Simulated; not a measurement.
# Geometry relaxation of C$_{2}$H$_{11}$AlOSi (part 1 of 2)

The run: geometry relaxation of C$_{2}$H$_{11}$AlOSi. Method and program: RHF/def2-SVP.

The input holds or restrains some coordinates. It belongs to a series of runs on one base structure; here: pulled along the bonds that form and break, towards end B. Figures and captions count atoms from 1; the log counts them from 0 in places.

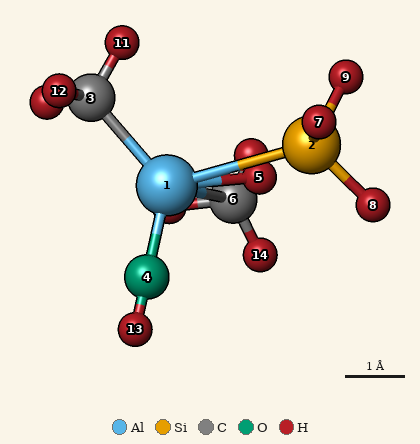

Figure 1. The starting structure (ball-and-stick view, seen at a tilt; atoms are numbered from 1 in the order of the input). Sticks mark near contacts. Bond lengths as drawn: Al–C 1.99 to 2.29 Å, Al–H 1.75 Å, Al–O 1.65 Å, Al–Si 2.71 Å, C–H 1.08 to 1.10 Å, H–O 0.95 Å and H–Si 1.47 to 1.48 Å.

**Input**
```yaml
crystal:
  periodic: [false, false, false]
  atoms:
    - { symbol: Al, position_ang: [-0.3688, 0.6796, -0.2358] }
    - { symbol: Si, position_ang: [2.1373, -0.0582, 0.4787] }
    - { symbol: C, position_ang: [-0.8557, 0.2684, -2.1186] }
    - { symbol: O, position_ang: [-0.9068, 1.948, 0.6631] }
    - { symbol: H, position_ang: [0.3465, -0.5455, 0.7835] }
    - { symbol: C, position_ang: [-0.8882, -1.084, 1.1374] }
    - { symbol: H, position_ang: [3.2432, 0.7138, -0.1119] }
    - { symbol: H, position_ang: [2.4422, -0.0104, 1.9274] }
    - { symbol: H, position_ang: [2.4968, -1.4513, 0.1261] }
    - { symbol: H, position_ang: [-1.909, 0.0303, -2.3012] }
    - { symbol: H, position_ang: [-0.2737, -0.5844, -2.4805] }
    - { symbol: H, position_ang: [-0.6148, 1.1073, -2.7791] }
    - { symbol: H, position_ang: [-1.2114, 2.6825, 1.1756] }
    - { symbol: H, position_ang: [-1.0306, -0.9186, 2.2005] }
    - { symbol: H, position_ang: [-1.7377, -0.6286, 0.5992] }
    - { symbol: H, position_ang: [-0.8692, -2.1491, 0.9356] }
basis:
  gaussian: { orbitals: def2-SVP }
hamiltonian:
  xc: hf
relax:
  f_tol: 0.15
  max_steps: 25
  restrain:
    - { distance: [0, 5], at: 1.97, k: 30.0 }
    - { distance: [4, 1], at: 1.42, k: 30.0 }
    - { distance: [0, 1], at: 3.62, k: 30.0 }
    - { distance: [4, 5], at: 2.37, k: 30.0 }
```

Run as:
```bash
dft run input.yaml --threads 2 --pin off --max-ram 3072MiB --backend cpu --events-out ev --progress --plain --runs-dir out
```

**Log**
```
The last accepted step is kept in [file] (removed where the run ends without a failure and the disk answers)
Engine: dft, aarch64-unknown-linux-gnu
Functional definition: HF
  exchange = exact_x
  correlation = 0
1411 factors; integrals over basis functions are off by at most 3.6e-4 eV
mean field evaluation 1: about -18703.7807 eV, gradient 4.5e1 eV
mean field evaluation 2: about -18703.8332 eV, gradient 4.5e1 eV
mean field evaluation 4: about -18708.5621 eV, gradient 4.0e0 eV
mean field evaluation 8: about -18708.6357 eV, gradient 7.5e-2 eV
mean field -18708.63578766 eV, -687.5296840276 hartree, gradient 3.0e-5 eV, S^2 0.000000; 0 other end points of the search recorded, 0 dependent functions left out
the calculation of the forces begins
reference -18708.63578766 eV, -687.5296840276 hartree; 29, 29 occupied and 104, 104 virtual orbitals, 1411 factors
relax step   1: F+E_penalty+E_count = -18708.63578766 eV  Δ(F+E_penalty+E_count) = +0.000e0 eV  max|allowed force component| = 3.559e0 eV/Å  E_restraint = 31.55748879 eV  max|allowed force component, restraints' pulls added| = 3.559e1 eV/Å  Δτ_max = 0.0000 Å  (34 SCF iters, accepted)
  distance Al 0 - C 5 = 2.2947 Å
  distance H 4 - Si 1 = 1.8808 Å
  distance Al 0 - Si 1 = 2.7084 Å
  distance H 4 - C 5 = 1.3927 Å
these checks for a lower state are left out or cut short: starts, cluster_reference, orbital_swaps, neighbouring_geometries, increment
1411 factors; integrals over basis functions are off by at most 4.0e-4 eV
mean field evaluation 16: about -18707.7411 eV, gradient 4.1e-1 eV
mean field -18707.74149758 eV, -687.4968194735 hartree, gradient 3.7e-5 eV, S^2 0.000000; 0 other end points of the search recorded, 0 dependent functions left out
[... from here on the field's lines of each further geometry are left out, up to the last ...]
relax step   2: F+E_penalty+E_count = -18707.74149758 eV  Δ(F+E_penalty+E_count) = +8.943e-1 eV  max|allowed force component| = 2.399e0 eV/Å  E_restraint = 17.36200545 eV  max|allowed force component, restraints' pulls added| = 2.740e1 eV/Å  Δτ_max = 0.1949 Å  (38 SCF iters, accepted)
relax step   3: F+E_penalty+E_count = -18707.66264505 eV  Δ(F+E_penalty+E_count) = +7.885e-2 eV  max|allowed force component| = 4.280e0 eV/Å  E_restraint = 7.94549381 eV  max|allowed force component, restraints' pulls added| = 1.853e1 eV/Å  Δτ_max = 0.1949 Å  (37 SCF iters, accepted)
relax step   4: F+E_penalty+E_count = -18708.25799189 eV  Δ(F+E_penalty+E_count) = -5.953e-1 eV  max|allowed force component| = 3.977e0 eV/Å  E_restraint = 2.31893275 eV  max|allowed force component, restraints' pulls added| = 8.602e0 eV/Å  Δτ_max = 0.1949 Å  (32 SCF iters, accepted)
relax step   5: F+E_penalty+E_count = -18709.34494240 eV  Δ(F+E_penalty+E_count) = -1.087e0 eV  max|allowed force component| = 2.224e0 eV/Å  E_restraint = 0.20485634 eV  max|allowed force component, restraints' pulls added| = 2.224e0 eV/Å  Δτ_max = 0.1927 Å  (31 SCF iters, accepted)
relax step   6: F+E_penalty+E_count = -18710.13067322 eV  Δ(F+E_penalty+E_count) = -7.857e-1 eV  max|allowed force component| = 1.215e0 eV/Å  E_restraint = 0.05874161 eV  max|allowed force component, restraints' pulls added| = 9.925e-1 eV/Å  Δτ_max = 0.1949 Å  (30 SCF iters, accepted)
relax step   7: F+E_penalty+E_count = -18710.59224034 eV  Δ(F+E_penalty+E_count) = -4.616e-1 eV  max|allowed force component| = 1.842e0 eV/Å  E_restraint = 0.05481287 eV  max|allowed force component, restraints' pulls added| = 8.109e-1 eV/Å  Δτ_max = 0.1982 Å  (30 SCF iters, accepted)
relax step   8: F+E_penalty+E_count = -18710.80908975 eV  Δ(F+E_penalty+E_count) = -2.168e-1 eV  max|allowed force component| = 1.558e0 eV/Å  E_restraint = 0.04079946 eV  max|allowed force component, restraints' pulls added| = 8.121e-1 eV/Å  Δτ_max = 0.1975 Å  (31 SCF iters, accepted)
relax step   9: F+E_penalty+E_count = -18710.87775746 eV  Δ(F+E_penalty+E_count) = -6.867e-2 eV  max|allowed force component| = 1.188e0 eV/Å  E_restraint = 0.02789941 eV  max|allowed force component, restraints' pulls added| = 7.005e-1 eV/Å  Δτ_max = 0.2000 Å  (30 SCF iters, accepted)
relax step  10: F+E_penalty+E_count = -18710.93046564 eV  Δ(F+E_penalty+E_count) = -5.271e-2 eV  max|allowed force component| = 1.079e0 eV/Å  E_restraint = 0.01293244 eV  max|allowed force component, restraints' pulls added| = 3.003e-1 eV/Å  Δτ_max = 0.2000 Å  (30 SCF iters, accepted)
relax step  11: F+E_penalty+E_count = -18710.96945740 eV  Δ(F+E_penalty+E_count) = -3.899e-2 eV  max|allowed force component| = 9.045e-1 eV/Å  E_restraint = 0.01734738 eV  max|allowed force component, restraints' pulls added| = 1.820e-1 eV/Å  Δτ_max = 0.2000 Å  (30 SCF iters, accepted)
relax step  12: F+E_penalty+E_count = -18710.96653141 eV  Δ(F+E_penalty+E_count) = +2.926e-3 eV  max|allowed force component| = 9.156e-1 eV/Å  E_restraint = 0.01736919 eV  max|allowed force component, restraints' pulls added| = 8.646e-1 eV/Å  Δτ_max = 0.0894 Å  (29 SCF iters, rejected (line search))
the calculation of the forces begins
reference -18710.97468131 eV, -687.6156367838 hartree; 29, 29 occupied and 104, 104 virtual orbitals, 1411 factors
relax step  13: F+E_penalty+E_count = -18710.97468131 eV  Δ(F+E_penalty+E_count) = -5.224e-3 eV  max|allowed force component| = 8.942e-1 eV/Å  E_restraint = 0.01788693 eV  max|allowed force component, restraints' pulls added| = 8.837e-2 eV/Å  Δτ_max = 0.0447 Å  (31 SCF iters, accepted)
```

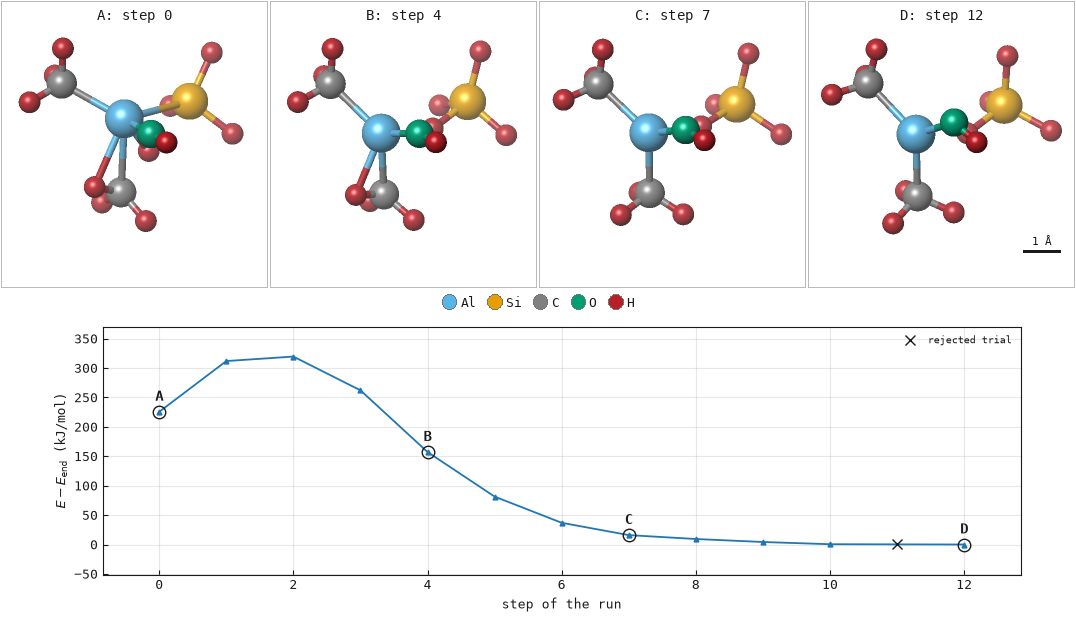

Figure 2. Frames of the restrained relaxation (ball-and-stick view, seen at a tilt) above the curves, on which the letters mark them (the first geometry is step 0 here and step 1 in the log).

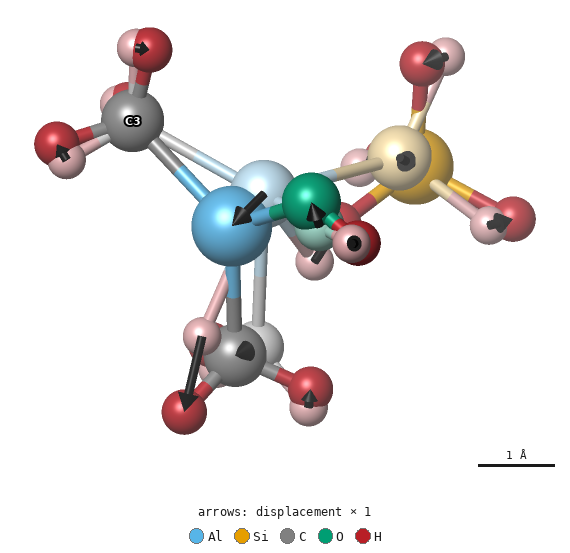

Figure 3. Start (faint) and end (solid) with the displacements as black arrows, at true length (ball-and-stick view, seen at a tilt). The two geometries are laid on each other by the best rigid fit. H15 moves most after the best rigid fit: 1.03 Å. By element the largest moves are H 1.03 Å, Al 0.65 Å, C 0.48 Å, Si 0.41 Å, O 0.37 Å. Among the contacts that change: Al1–Si2 2.708 → 3.623 Å, Al1–H5 1.747 → 2.349 Å, Al1–H15 2.069 → 2.596 Å, Si2–H5 1.881 → 1.448 Å. New bonds form: Si2–H5 (1.88 → 1.45 Å). Bonds break: Al1–H5 (1.75 → 2.35 Å). Among the angles that change: Al1–C6–H15 64.2° → 112.7°, Al1–O4–H13 179.5° → 131.9°, O4–Al1–C6 101.0° → 121.7°. Over 12 geometry steps the energy falls by 225.7 kJ/mol. The largest force component goes from 3.6 to 0.89 eV/Å. The line search rejected the trial step at point 11 (counted from 0) and went back. (Atoms are counted from 1 in the order of the input.)

```
  distance Al 0 - C 5 = 1.9669 Å
  distance H 4 - Si 1 = 1.4481 Å
  distance Al 0 - Si 1 = 3.6229 Å
  distance H 4 - C 5 = 2.3897 Å
1411 factors; integrals over basis functions are off by at most 7.1e-4 eV
mean field -18710.97468131 eV, -687.6156367838 hartree, gradient 2.6e-5 eV, S^2 0.000000; 1 other end points of the search recorded, 0 dependent functions left out
the calculation of the forces begins
reference -18710.97468131 eV, -687.6156367838 hartree; 29, 29 occupied and 104, 104 virtual orbitals, 1411 factors
Total energy: -18710.97468131 eV, -687.6156367838 hartree
Atom 0 at    -1.009926     0.557007    -0.186835 Å, force    -0.053049    -0.094290    -0.051326 eV/Å
Atom 1 at     2.399012    -0.312828     0.677962 Å, force     0.894193     0.055796     0.023669 eV/Å
Atom 2 at    -0.879866     0.306518    -2.128751 Å, force     0.014837     0.003219     0.028249 eV/Å
Atom 3 at    -0.894207     2.158321     0.371670 Å, force    -0.040613     0.052828     0.085893 eV/Å
Atom 4 at     0.958066    -0.442840     0.617571 Å, force    -0.270842     0.053405    -0.136639 eV/Å
Atom 5 at    -1.339831    -0.943523     1.041306 Å, force    -0.586540    -0.053829     0.097231 eV/Å
Atom 6 at     2.846577     0.773233    -0.221242 Å, force    -0.004338     0.004097    -0.002835 eV/Å
Atom 7 at     2.783605    -0.005428     2.072832 Å, force     0.003645     0.005878     0.012696 eV/Å
Atom 8 at     3.003779    -1.596138     0.255562 Å, force     0.000972     0.001001     0.003963 eV/Å
Atom 9 at    -1.860202     0.053457    -2.548282 Å, force    -0.006302     0.008735    -0.008938 eV/Å
Atom 10 at    -0.208059    -0.514079    -2.400346 Å, force     0.005751    -0.001706    -0.000888 eV/Å
Atom 11 at    -0.532392     1.210912    -2.633584 Å, force     0.003742     0.006144    -0.017660 eV/Å
Atom 12 at    -1.039382     2.539738     1.219565 Å, force     0.031469    -0.032156    -0.041451 eV/Å
Atom 13 at    -0.928105    -0.769021     2.039403 Å, force    -0.003073     0.002804     0.002156 eV/Å
Atom 14 at    -2.408479    -1.155353     1.173900 Å, force     0.008034     0.006092     0.007579 eV/Å
Atom 15 at    -0.890490    -1.860175     0.649267 Å, force     0.002112    -0.018015    -0.001700 eV/Å
Dipole moment:     0.038917    -0.116234     0.266689 e Å
```

**Trajectory as extended XYZ (Å, eV, eV/Å), 13 frames, from step=1 to step=13**
```
16
Properties=species:S:1:pos:R:3:forces:R:3 step=1 energy=-18708.63579
Al   -0.3688    0.6796   -0.2358    1.5488  -0.0921  -0.8391
Si    2.1373   -0.0582    0.4787    1.0290   0.7554  -0.6261
C    -0.8557    0.2684   -2.1186    0.0502  -0.1207   0.2768
O    -0.9068    1.9480    0.6631   -0.7046   1.1786   0.7826
H     0.3465   -0.5455    0.7835   -3.5586  -1.8273   1.1964
C    -0.8882   -1.0840    1.1374    1.4793   0.8531  -0.5425
H     3.2432    0.7138   -0.1119    0.2243   0.3816  -0.2856
H     2.4422   -0.0104    1.9274   -0.3096   0.0830   0.3502
H     2.4968   -1.4513    0.1261   -0.2542  -0.3582  -0.1638
H    -1.9090    0.0303   -2.3012   -0.0201   0.0328   0.1910
H    -0.2737   -0.5844   -2.4805    0.0201  -0.0328  -0.0002
H    -0.6148    1.1073   -2.7791    0.0668   0.0724   0.1187
H    -1.2114    2.6825    1.1756    0.3258  -0.7032  -0.4974
H    -1.0306   -0.9186    2.2005    0.1200   0.2725   0.0510
H    -1.7377   -0.6286    0.5992   -0.1531  -0.4516   0.3188
H    -0.8692   -2.1491    0.9356    0.1358  -0.0435  -0.3308
16
Properties=species:S:1:pos:R:3:forces:R:3 step=2 energy=-18707.74150
Al   -0.5174    0.6603   -0.2402    1.4876  -1.6150   0.6599
Si    2.2205   -0.1106    0.5241   -0.2759   0.5645  -0.5246
C    -0.8594    0.2668   -2.1218    0.1876   0.0269  -0.1220
O    -0.9243    1.9566    0.6688   -0.3095   0.7783   0.2203
H     0.5244   -0.4791    0.7399   -1.3951   0.2864  -0.3575
C    -0.9685   -1.0842    1.1329    2.3993   0.2256  -0.0886
H     3.2481    0.7174   -0.1145    0.0619   0.4722  -0.3654
H     2.4430   -0.0103    1.9404    0.2340   0.0595   1.1195
H     2.4984   -1.4639    0.1233    0.3125  -1.0720  -0.2830
H    -1.9102    0.0302   -2.3012   -0.1214  -0.0263   0.0834
H    -0.2735   -0.5849   -2.4800   -0.0150  -0.0284   0.0898
H    -0.6141    1.1081   -2.7778    0.0138   0.0459   0.1162
H    -1.2055    2.6852    1.1769    0.0426   0.0133   0.0039
H    -1.0333   -0.9155    2.2020   -0.1862   0.3753   0.0009
H    -1.7564   -0.6273    0.5951   -2.2595  -0.2412  -0.1347
H    -0.8715   -2.1491    0.9321   -0.1767   0.1351  -0.4181
```

The run behind this (16 atoms in its input) took 33 s (wall time) on 2 threads of Arm Neoverse V2, with a peak memory of 0.3 GiB. The host was shared with other jobs. The program was a development build.
